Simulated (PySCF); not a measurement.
# C₇H₉FO: a tour of settings

Which settings matter for C₇H₉FO (`CC#C[C@]1(F)CCOC1`), and how do bad ones show?

The runs use PySCF 2.14.0, with density-fitted response routines of our own; the level of theory stands in each step. All values are computed, except where a source is named. Atoms count from 0, in the outputs and in this text.

## 1. The molecule as given

18 atoms, charge 0, multiplicity 1; geometry from: GFN2-xTB.

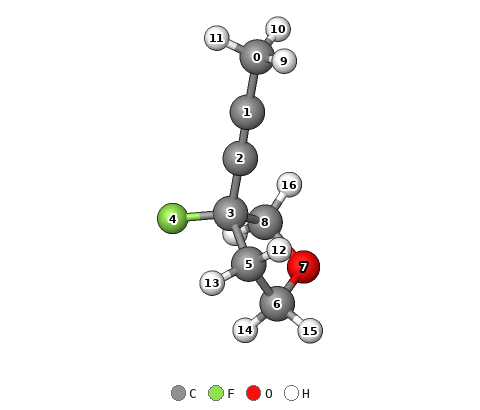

As it starts; carbon grey, fluorine green, oxygen red, hydrogen white, atoms numbered.

## 2. Shielding tensors: PBE0/6-311G**

What the job is given:

```
{"job": {"kind": "nmr", "xc": "PBE0", "basis": "6-311G**", "pop": true, "scf": {"max_cycle": 8}}, "charge": 0, "multiplicity": 1}
C      3.552039     0.355499    -0.030344
C      2.152721     0.003430    -0.067298
C      0.984086    -0.264506    -0.089673
C     -0.418758    -0.628142    -0.104320
F     -0.534781    -1.956720    -0.518768
C     -1.280515     0.263158    -1.015686
C     -2.537644     0.478753    -0.167763
O     -2.072868     0.518858     1.164965
C     -1.097394    -0.487176     1.284023
H      3.703986     1.328360    -0.496630
H      3.896769     0.396584     1.002433
H      4.133585    -0.391361    -0.569225
H     -0.769858     1.208871    -1.194967
H     -1.480227    -0.230544    -1.964113
H     -3.237890    -0.358679    -0.302450
H     -3.049184     1.418897    -0.370574
H     -0.398599    -0.195185     2.068997
H     -1.554228    -1.453780     1.539741
```

Level: GIAO PBE0/6-311G** NMR shielding, non-relativistic, gas phase.

Launch:

```bash
$ OMP_NUM_THREADS=1 python probes_run.py task.json out
```

One launch serves the whole session: the jobs run in the order shown.

Output:

```text
final grid: 149616 points
cycle   1  E = -446.6456218387  dE =  1.375e+00  |g| = 7.838e-01  |ddm| = 4.058e+00
cycle   2  E = -446.5445498921  dE =  1.011e-01  |g| = 1.126e+00  |ddm| = 3.043e+00
cycle   3  E = -446.7548772422  dE = -2.103e-01  |g| = 1.300e-01  |ddm| = 1.768e+00
cycle   4  E = -446.7573168736  dE = -2.440e-03  |g| = 7.710e-02  |ddm| = 1.681e-01
cycle   5  E = -446.7585091129  dE = -1.192e-03  |g| = 3.132e-02  |ddm| = 8.627e-02
cycle   6  E = -446.7587378384  dE = -2.287e-04  |g| = 4.559e-03  |ddm| = 2.483e-02
cycle   7  E = -446.7587419566  dE = -4.118e-06  |g| = 1.288e-03  |ddm| = 7.575e-03
cycle   8  E = -446.7587422879  dE = -3.313e-07  |g| = 2.885e-04  |ddm| = 1.477e-03
SCF not converged, last energy = -446.7587422879
```

It took 15 s on 1 thread of Arm Neoverse V1, shared host; peak memory 0.8 GiB.

**What went wrong.** The cap of 8 cycles ended the SCF at a gradient of 2.9e-04. Cure: raise the cap. Numbers printed on the way are no properties of the molecule.

## 3. Indirect couplings: HSE06/6-31G*

Settings changed since step 2:

```diff
@@ -1,2 +1,2 @@
-{"job": {"kind": "nmr", "xc": "PBE0", "basis": "6-311G**", "pop": true, "scf": {"max_cycle": 8}}, "charge": 0, "multiplicity": 1}
+{"job": {"kind": "j", "xc": "HSE06", "basis": "6-31G*", "scf": {"diis": false, "max_cycle": 65}}, "charge": 0, "multiplicity": 1}
 C      3.552039     0.355499    -0.030344
```

Level: HSE06/6-31G* indirect spin-spin coupling, non-relativistic, gas phase.

Output:

```text
final grid: 149616 points
cycle   1  E = -446.5544028717  dE =  1.313e+00  |g| = 7.808e-01  |ddm| = 4.180e+00
cycle   2  E = -446.4399306243  dE =  1.145e-01  |g| = 1.132e+00  |ddm| = 2.512e+00
cycle   3  E = -446.1621100826  dE =  2.778e-01  |g| = 1.666e+00  |ddm| = 3.090e+00
cycle   4  E = -444.6586961445  dE =  1.503e+00  |g| = 3.183e+00  |ddm| = 7.082e+00
cycle   5  E = -441.1209232107  dE =  3.538e+00  |g| = 4.900e+00  |ddm| = 8.885e+00
cycle   6  E = -410.3229660429  dE =  3.080e+01  |g| = 1.013e+01  |ddm| = 2.129e+01
cycle   7  E = -309.6134572542  dE =  1.007e+02  |g| = 1.534e+01  |ddm| = 2.676e+01
cycle   8  E = -225.6871101190  dE =  8.393e+01  |g| = 1.713e+01  |ddm| = 9.364e+01
cycle   9  E = -246.9796148334  dE = -2.129e+01  |g| = 1.587e+01  |ddm| = 8.836e+01
cycle  10  E = -209.0448439991  dE =  3.793e+01  |g| = 1.923e+01  |ddm| = 9.530e+01
[... 45 cycles left out ...]
cycle  56  E = -208.0301466292  dE =  2.421e+01  |g| = 1.779e+01  |ddm| = 1.220e+02
cycle  57  E = -232.2446035737  dE = -2.421e+01  |g| = 1.584e+01  |ddm| = 1.220e+02
cycle  58  E = -208.0301466292  dE =  2.421e+01  |g| = 1.779e+01  |ddm| = 1.220e+02
cycle  59  E = -232.2446035737  dE = -2.421e+01  |g| = 1.584e+01  |ddm| = 1.220e+02
cycle  60  E = -208.0301466292  dE =  2.421e+01  |g| = 1.779e+01  |ddm| = 1.220e+02
cycle  61  E = -232.2446035737  dE = -2.421e+01  |g| = 1.584e+01  |ddm| = 1.220e+02
cycle  62  E = -208.0301466292  dE =  2.421e+01  |g| = 1.779e+01  |ddm| = 1.220e+02
cycle  63  E = -232.2446035737  dE = -2.421e+01  |g| = 1.584e+01  |ddm| = 1.220e+02
cycle  64  E = -208.0301466292  dE =  2.421e+01  |g| = 1.779e+01  |ddm| = 1.220e+02
cycle  65  E = -232.2446035737  dE = -2.421e+01  |g| = 1.584e+01  |ddm| = 1.220e+02
SCF not converged, last energy = -232.2446035737
```

It took 2.1 min on 1 thread of Arm Neoverse V1, shared host; peak memory 0.63 GiB.

**What went wrong.** The SCF swings between two densities 24.21 Eh apart: plain iteration without DIIS overshoots. Cure: turn DIIS on. Numbers printed on the way are no properties of the molecule.

## 4. TDDFT and polarisability: PBE0/def2-SVPD

Settings changed since step 3:

```diff
@@ -1,2 +1,2 @@
-{"job": {"kind": "j", "xc": "HSE06", "basis": "6-31G*", "scf": {"diis": false, "max_cycle": 65}}, "charge": 0, "multiplicity": 1}
+{"job": {"kind": "uv", "xc": "PBE0", "basis": "def2-SVPD", "nstates": 1, "ntriplets": 0, "tda": false, "scf": {"level_shift": 0.9, "max_cycle": 96}}, "charge": 0, "multiplicity": 1}
 C      3.552039     0.355499    -0.030344
```

With the program's defaults for keys left out, this is: TDDFT PBE0/def2-SVPD, vertical, gas phase, core orbitals frozen in the response.

Output:

```text
final grid: 149616 points
cycle   1  E = -446.0315778652  dE =  1.496e+00  |g| = 1.132e+00  |ddm| = 8.602e+00
cycle   2  E = -446.3029045871  dE = -2.713e-01  |g| = 4.388e-01  |ddm| = 2.666e+00
cycle   3  E = -446.3374613094  dE = -3.456e-02  |g| = 1.612e-01  |ddm| = 1.556e+00
cycle   4  E = -446.3441596339  dE = -6.698e-03  |g| = 7.331e-02  |ddm| = 7.084e-01
cycle   5  E = -446.3458849931  dE = -1.725e-03  |g| = 3.230e-02  |ddm| = 3.161e-01
cycle   6  E = -446.3463773157  dE = -4.923e-04  |g| = 1.814e-02  |ddm| = 1.619e-01
cycle   7  E = -446.3465536470  dE = -1.763e-04  |g| = 1.086e-02  |ddm| = 1.033e-01
cycle   8  E = -446.3466229008  dE = -6.925e-05  |g| = 6.805e-03  |ddm| = 6.674e-02
cycle   9  E = -446.3466515869  dE = -2.869e-05  |g| = 4.392e-03  |ddm| = 4.185e-02
cycle  10  E = -446.3466639867  dE = -1.240e-05  |g| = 2.922e-03  |ddm| = 2.754e-02
cycle  11  E = -446.3466695286  dE = -5.542e-06  |g| = 1.961e-03  |ddm| = 1.886e-02
cycle  12  E = -446.3466720365  dE = -2.508e-06  |g| = 1.373e-03  |ddm| = 1.279e-02
cycle  13  E = -446.3466732417  dE = -1.205e-06  |g| = 9.530e-04  |ddm| = 8.962e-03
cycle  14  E = -446.3466738167  dE = -5.750e-07  |g| = 6.692e-04  |ddm| = 6.184e-03
cycle  15  E = -446.3466740985  dE = -2.818e-07  |g| = 4.792e-04  |ddm| = 4.409e-03
cycle  16  E = -446.3466742404  dE = -1.419e-07  |g| = 3.391e-04  |ddm| = 3.106e-03
cycle  17  E = -446.3466743107  dE = -7.027e-08  |g| = 2.506e-04  |ddm| = 2.193e-03
cycle  18  E = -446.3466743474  dE = -3.669e-08  |g| = 1.819e-04  |ddm| = 1.568e-03
cycle  19  E = -446.3466743665  dE = -1.909e-08  |g| = 1.317e-04  |ddm| = 1.119e-03
cycle  20  E = -446.3466743762  dE = -9.788e-09  |g| = 9.822e-05  |ddm| = 7.969e-04
cycle  21  E = -446.3466743815  dE = -5.238e-09  |g| = 7.207e-05  |ddm| = 5.711e-04
cycle  22  E = -446.3466743842  dE = -2.753e-09  |g| = 5.386e-05  |ddm| = 4.104e-04
cycle  23  E = -446.3466743857  dE = -1.476e-09  |g| = 3.985e-05  |ddm| = 2.936e-04
cycle  24  E = -446.3466743865  dE = -7.950e-10  |g| = 2.943e-05  |ddm| = 2.115e-04
level shift removed, Fock matrix diagonalised once more
converged SCF energy = -446.3466743865

Static polarisability (au): isotropic 85.442, principal 69.019 72.980 114.328

Singlet excitations
state   eV       nm        f      main configurations
  1   6.1028    203.2   0.00075   H->L 0.67, H->L+1 0.13
```

It took 76 s on 1 thread of Arm Neoverse V1, shared host; peak memory 0.96 GiB.

Despite a large level shift, the SCF converged in 24 cycles.

The orbitals next to the gap, with their largest atomic shares:

```csv
orbital,eV,atoms
HOMO−3,-9.30,"O7 31 %, F4 19 %, C8 8 %"
HOMO−2,-8.02,"O7 31 %, C2 18 %, C1 17 %"
HOMO−1,-7.87,"C2 35 %, C1 34 %, C0 7 %"
HOMO,-7.33,"O7 26 %, C1 21 %, C2 19 %"
LUMO,0.49,"C1 21 %, C2 19 %, C3 12 %"
LUMO+1,0.57,"C0 19 %, C1 18 %, C2 9 %"
LUMO+2,0.98,"C6 14 %, C0 14 %, H15 8 %"
```

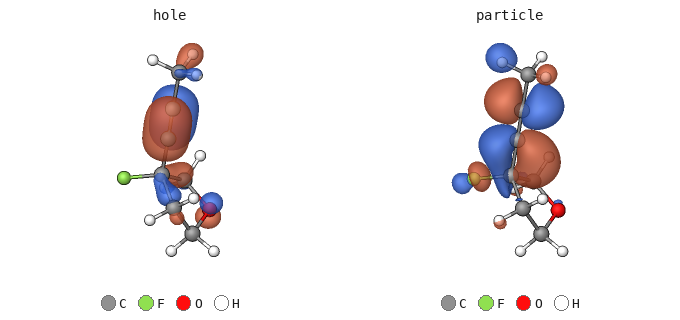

Leading natural transition orbitals of singlet state 1: the electron leaves the hole (left) for the particle orbital (right).

Further results of this job:

```csv
property,computed
dipole moment (D),1.91
polarisability (Å³),12.66
HOMO–LUMO gap (eV),7.82
−ε(HOMO) (eV),7.33
```

Orbitals, density, ELF and potential are computed afterwards from the orbital file.

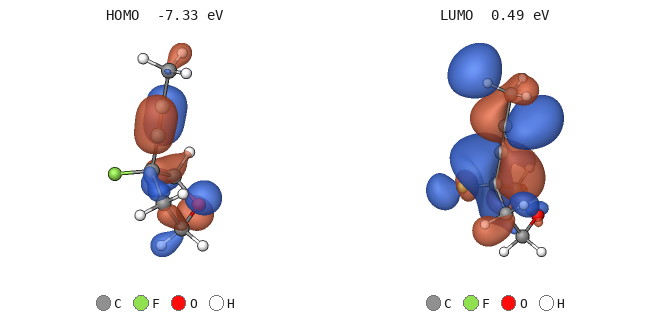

PBE0/def2-SVPD orbitals near the gap, drawn at the value that encloses 70 % of each; the two colours are the two signs.

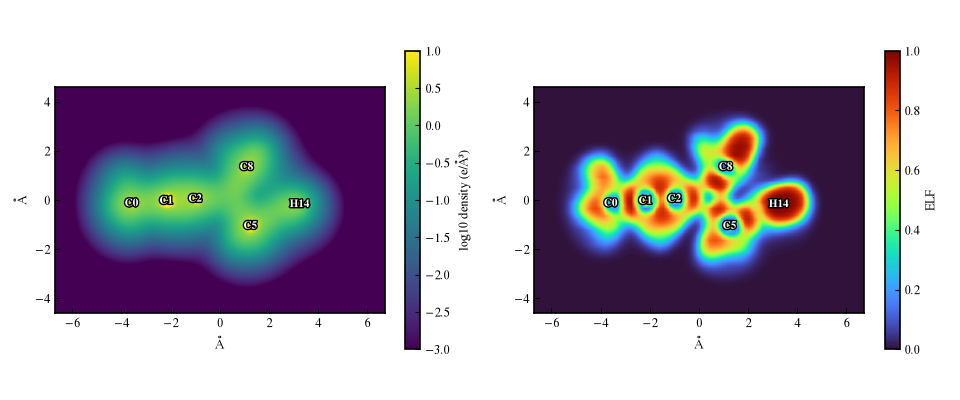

Density (left) and ELF (right) in a plane through or near 6 of the atoms.

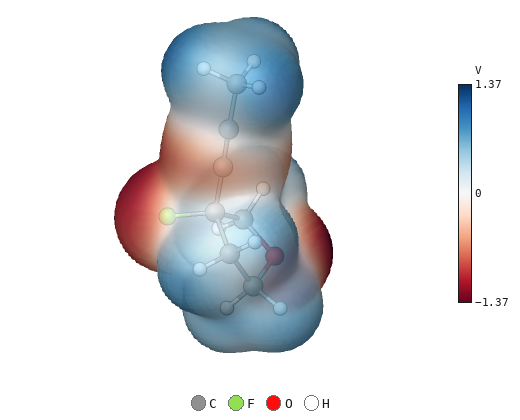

Electrostatic potential on the surface of density 0.002 e/bohr³; red is low, blue high. It runs from -1.37 V near O7 to 0.99 V near H9.

## 5. J couplings: KT2/MINI in chloroform

Settings changed since step 4:

```diff
@@ -1,2 +1,2 @@
-{"job": {"kind": "uv", "xc": "PBE0", "basis": "def2-SVPD", "nstates": 1, "ntriplets": 0, "tda": false, "scf": {"level_shift": 0.9, "max_cycle": 96}}, "charge": 0, "multiplicity": 1}
+{"job": {"kind": "j", "xc": "KT2", "basis": "MINI", "solvent": "chloroform", "grid": 4}, "charge": 0, "multiplicity": 1}
 C      3.552039     0.355499    -0.030344
```

Level: KT2/MINI indirect spin-spin coupling, non-relativistic, IEF-PCM chloroform.

Output:

```text
coarse grid: 15360 points
cycle   1  E = -450.7770245781  dE =  1.494e+00  |g| = 5.300e-01  |ddm| = 6.607e+00
cycle   2  E = -450.6389150853  dE =  1.381e-01  |g| = 8.852e-01  |ddm| = 2.371e+00
cycle   3  E = -450.8721244185  dE = -2.332e-01  |g| = 9.129e-02  |ddm| = 1.498e+00
cycle   4  E = -450.8729729865  dE = -8.486e-04  |g| = 7.779e-02  |ddm| = 2.294e-01
cycle   5  E = -450.8748089717  dE = -1.836e-03  |g| = 1.617e-02  |ddm| = 1.157e-01
cycle   6  E = -450.8748920368  dE = -8.307e-05  |g| = 1.982e-03  |ddm| = 2.770e-02
cycle   7  E = -450.8748936290  dE = -1.592e-06  |g| = 3.009e-04  |ddm| = 4.823e-03
final grid: 398728 points
cycle   8  E = -450.8638550660  dE = -3.501e-05  |g| = 1.990e-03  |ddm| = 2.478e-02
cycle   9  E = -450.8638523169  dE =  2.749e-06  |g| = 3.486e-03  |ddm| = 8.303e-03
cycle  10  E = -450.8638560751  dE = -3.758e-06  |g| = 1.080e-03  |ddm| = 6.011e-03
cycle  11  E = -450.8638564249  dE = -3.498e-07  |g| = 2.073e-04  |ddm| = 1.695e-03
cycle  12  E = -450.8638564381  dE = -1.323e-08  |g| = 4.043e-05  |ddm| = 3.721e-04
cycle  13  E = -450.8638564387  dE = -6.529e-10  |g| = 5.201e-06  |ddm| = 9.134e-05
converged SCF energy = -450.8638564387

Indirect spin-spin couplings (Hz)
  i      j    bonds     total        FC       PSO       DSO        SD
  0 C    4 F    4     -0.411    -0.190    -0.126    -0.138     0.043
  0 C    9 H    1     68.445    67.428     0.256     0.761         -
  0 C   10 H    1     68.330    67.311     0.258     0.761         -
  0 C   11 H    1     67.870    66.849     0.261     0.760         -
  0 C   13 H    5     -0.157     0.001    -0.014    -0.143         -
  0 C   14 H    6     -0.190    -0.016     0.013    -0.187         -
  0 C   17 H    5     -0.294    -0.117    -0.002    -0.175         -
  1 C    4 F    3     -1.391     2.114    -2.282    -0.168    -1.055
  1 C    9 H    2     -7.850    -7.771     0.025    -0.103         -
  1 C   10 H    2     -7.890    -7.806     0.018    -0.101         -
  1 C   11 H    2     -7.959    -7.896     0.035    -0.099         -
  1 C   13 H    4     -0.176     0.024    -0.006    -0.194         -
  1 C   14 H    5     -0.198     0.045     0.030    -0.274         -
  1 C   17 H    4      0.454     0.673     0.033    -0.253         -
  2 C    4 F    2     16.127    14.619     1.180     0.214     0.114
  2 C    9 H    3      3.690     3.931     0.067    -0.307         -
  2 C   10 H    3      3.755     3.994     0.071    -0.310         -
  2 C   11 H    3      3.754     3.979     0.092    -0.318         -
  2 C   12 H    3      1.709     1.228     0.100     0.381         -
  2 C   13 H    3      0.448     0.397     0.124    -0.073         -
  2 C   14 H    4     -0.382    -0.248     0.144    -0.278         -
  2 C   16 H    3      1.523     1.040     0.109     0.374         -
  2 C   17 H    3      1.763     1.809     0.138    -0.184         -
  3 C    4 F    1   -280.674  -280.557   -10.582     1.412     9.053
  3 C    9 H    4     -1.090    -0.950    -0.026    -0.114         -
  3 C   10 H    4     -1.087    -0.949    -0.025    -0.113         -
  3 C   11 H    4     -0.862    -0.706    -0.035    -0.122         -
  3 C   12 H    2     -2.258    -2.420    -0.077     0.239         -
  3 C   13 H    2     -3.449    -3.668     0.033     0.186         -
  3 C   14 H    3      0.562     0.490    -0.009     0.080         -
  3 C   15 H    3      3.396     3.593     0.108    -0.305         -
  3 C   16 H    2     -1.508    -1.623    -0.077     0.192         -
  3 C   17 H    2     -2.784    -3.071     0.035     0.252         -
  4 F    5 C    2     16.340    11.289     3.081     0.143     1.826
  4 F    6 C    3      0.276    -0.146     0.609    -0.037    -0.150
  4 F    7 O    3      2.371     1.214     1.401     0.105    -0.349
  4 F    8 C    2     17.099    12.437     2.948     0.191     1.524
  4 F    9 H    5      1.028     0.641     0.782    -0.664     0.269
  4 F   11 H    5      1.277     1.246     0.389    -0.240    -0.118
  4 F   12 H    3      3.361     2.098     2.976    -1.354    -0.358
  4 F   13 H    3     -0.638    -2.383     1.459     0.856    -0.571
  4 F   14 H    4      1.317     0.197     0.900     0.400    -0.180
  4 F   15 H    4      1.065     0.744     1.774    -1.341    -0.112
  4 F   16 H    3      3.566     1.422     3.376    -0.954    -0.278
  4 F   17 H    3     -0.339    -1.266     0.510     1.170    -0.753
  5 C    9 H    5      0.837     0.884    -0.012    -0.034         -
  5 C   10 H    5      0.369     0.495     0.017    -0.144         -
  5 C   12 H    1     70.888    69.726    -0.082     1.244         -
  5 C   13 H    1     71.101    69.946    -0.083     1.239         -
  5 C   14 H    2     -1.833    -1.696    -0.169     0.031         -
  5 C   15 H    2     -1.871    -1.743    -0.080    -0.047         -
  5 C   16 H    3      1.404     1.674     0.035    -0.305         -
  5 C   17 H    3     -0.114     0.089     0.029    -0.232         -
  6 C   10 H    6     -0.182    -0.048     0.012    -0.147         -
  6 C   11 H    6     -0.171    -0.028     0.020    -0.164         -
  6 C   12 H    2     -3.419    -3.296    -0.160     0.037         -
  6 C   13 H    2     -1.802    -1.748    -0.060     0.006         -
  6 C   14 H    1     72.875    71.835    -0.245     1.284         -
  6 C   15 H    1     76.216    75.128    -0.135     1.223         -
  6 C   16 H    3      3.940     4.482    -0.020    -0.523         -
  6 C   17 H    3     -0.354    -0.137    -0.119    -0.098         -
  7 O   12 H    3      0.420     0.233     0.167     0.020         -
  7 O   13 H    3      0.338    -0.026     0.138     0.225         -
  7 O   14 H    2     -1.833    -1.549    -0.305     0.022         -
  7 O   15 H    2     -7.814    -7.190    -0.619    -0.004         -
  7 O   16 H    2     -7.685    -7.169    -0.495    -0.021         -
  7 O   17 H    2     -2.073    -1.732    -0.351     0.010         -
  8 C    9 H    5      0.181     0.277     0.013    -0.109         -
  8 C   10 H    5      1.044     1.068    -0.007    -0.016         -
  8 C   11 H    5      0.255     0.364     0.022    -0.131         -
  8 C   12 H    3      0.107     0.276    -0.014    -0.155         -
  8 C   13 H    3      1.370     1.677     0.031    -0.338         -
  8 C   14 H    3     -0.294    -0.123    -0.162    -0.009         -
  8 C   15 H    3      4.114     4.670    -0.013    -0.544         -
  8 C   16 H    1     75.286    74.137    -0.196     1.345         -
  8 C   17 H    1     72.768    71.657    -0.283     1.394         -
  9 H   10 H    2    -11.067    -9.488     0.797    -2.376         -
  9 H   11 H    2    -11.231    -9.656     0.797    -2.372         -
  9 H   12 H    6      0.203    -0.018    -0.155     0.376         -
  9 H   13 H    6     -0.308     0.021     0.027    -0.357         -
  9 H   14 H    7     -0.493     0.031     0.120    -0.645         -
  9 H   15 H    7     -0.231     0.054     0.043    -0.327         -
  9 H   16 H    6     -0.259    -0.029     0.023    -0.252         -
  9 H   17 H    6     -0.659    -0.015     0.147    -0.791         -
 10 H   11 H    2    -11.180    -9.608     0.797    -2.370         -
 10 H   12 H    6     -0.394    -0.065     0.043    -0.372         -
 10 H   13 H    6     -0.692    -0.068     0.136    -0.761         -
 10 H   14 H    7     -0.509     0.046     0.127    -0.681         -
 10 H   15 H    7     -0.421     0.023     0.089    -0.532         -
 10 H   16 H    6      0.239    -0.035    -0.151     0.425         -
 11 H   12 H    6     -0.305     0.014     0.040    -0.359         -
 11 H   13 H    6     -0.318     0.051     0.042    -0.412         -
 11 H   14 H    7     -0.525     0.007     0.122    -0.654         -
 11 H   15 H    7     -0.499     0.004     0.116    -0.619         -
 11 H   16 H    6     -0.343     0.012     0.069    -0.425         -
 11 H   17 H    6     -0.222     0.300     0.102    -0.624         -
 12 H   13 H    2    -10.104    -9.195     0.507    -1.416         -
 12 H   14 H    3      5.199     6.968     0.481    -2.250         -
 12 H   15 H    3      3.738     3.479    -0.132     0.390         -
 12 H   16 H    4     -0.459     0.138     0.176    -0.773         -
 12 H   17 H    4     -1.536    -0.093     0.495    -1.938         -
 13 H   14 H    3      2.319     1.936    -0.147     0.530         -
 13 H   15 H    3     -0.075     0.677     0.227    -0.979         -
 13 H   16 H    4     -1.789    -0.297     0.479    -1.971         -
 13 H   17 H    4     -1.082    -0.195     0.281    -1.168         -
 14 H   15 H    2     -7.973    -6.928     0.471    -1.516         -
 14 H   16 H    4     -1.829    -0.223     0.381    -1.987         -
 14 H   17 H    4      1.082     0.436    -0.244     0.890         -
 15 H   16 H    4     -1.886    -0.297     0.306    -1.895         -
 15 H   17 H    4     -1.902    -0.337     0.361    -1.925         -
 16 H   17 H    2     -8.568    -7.806     0.412    -1.175         -
```

It took 13 s on 1 thread of Arm Neoverse V1, shared host.

This basis has no tight s functions, so the Fermi-contact terms are rough.

Beyond four bonds or across contacts, the largest of 1 Hz or more: F4–H11 1.3 Hz, C8–H10 1.0 Hz, F4–H9 1.0 Hz.

A choice of the couplings up to four bonds, sorted by the number of bonds, with means over like pairs; isotopes 13C, 19F, 1H, 17O:

```csv
pair,bonds,J (Hz),Fermi contact (Hz),dihedral (°)
C3–F4,1,-280.7,-280.6,–
C6–H15,1,76.2,75.1,–
C8–H16,1,75.3,74.1,–
C6–H14,1,72.9,71.8,–
C8–H17,1,72.8,71.7,–
C5–H13,1,71.1,69.9,–
C5–H12,1,70.9,69.7,–
C0–H9,1,68.2,67.2,–
F4–C8,2,17.1,12.4,–
F4–C5,2,16.3,11.3,–
C2–F4,2,16.1,14.6,–
H9–H10,2,-11.2,-9.6,–
H12–H13,2,-10.1,-9.2,–
H16–H17,2,-8.6,-7.8,–
H14–H15,2,-8.0,-6.9,–
C1–H9,2,-7.9,-7.8,–
O7–H15,2,-7.8,-7.2,–
H12–H14,3,5.2,7.0,159
C8–H15,3,4.1,4.7,-163
C6–H16,3,3.9,4.5,153
H12–H15,3,3.7,3.5,35
C2–H9,3,3.7,4.0,–
F4–H16,3,3.6,1.4,117
C3–H15,3,3.4,3.6,152
F4–H12,3,3.4,2.1,-142
F4–O7,3,2.4,1.2,-124
H15–H17,4,-1.9,-0.3,–
H15–H16,4,-1.9,-0.3,–
H14–H16,4,-1.8,-0.2,–
H13–H16,4,-1.8,-0.3,–
H12–H17,4,-1.5,-0.1,–
F4–H14,4,1.3,0.2,–
H13–H17,4,-1.1,-0.2,–
H14–H17,4,1.1,0.4,–
F4–H15,4,1.1,0.7,–
```

The spin-dipole term was solved for some atoms only; pairs without it lack that part.

The response was solved for the nuclei of F, H alone, so couplings that need other nuclei can be missing.

Quadrupole couplings from the field gradients of the same density:

```csv
atom,isotope,eQq/h (MHz),η
O7,17O,-16.4,0.97
```

(Part 1 of 2 ends here.)
